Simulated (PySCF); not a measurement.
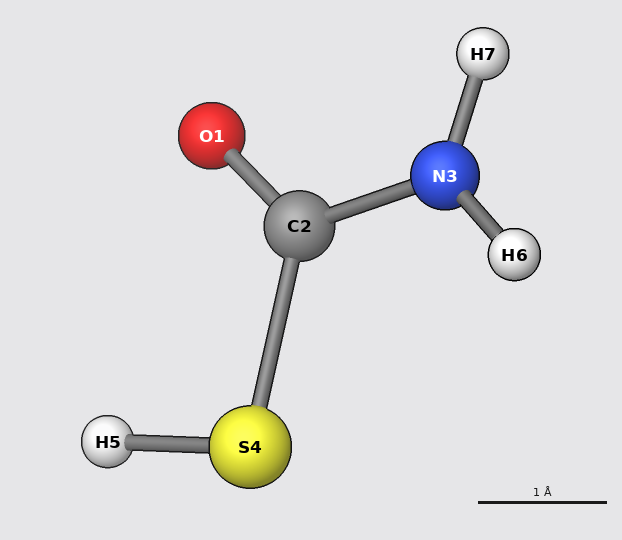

The atoms are numbered. Computed geometry: PBE0-D4/def2-TZVP optimisation. No frequency run is at hand to confirm it as a minimum.

Give the bond lengths.

```
 bond  length (Å)
O1–C2       1.202
C2–N3       1.351
C2–S4       1.801
N3–H6       1.003
N3–H7       1.005
S4–H5       1.339
```

The PBE0-D4/def2-TZVP relaxation behind this (7 atoms in its input) needed 29 s of wall time on 4 threads of Arm Neoverse V1. The host was shared, so the time is rough.
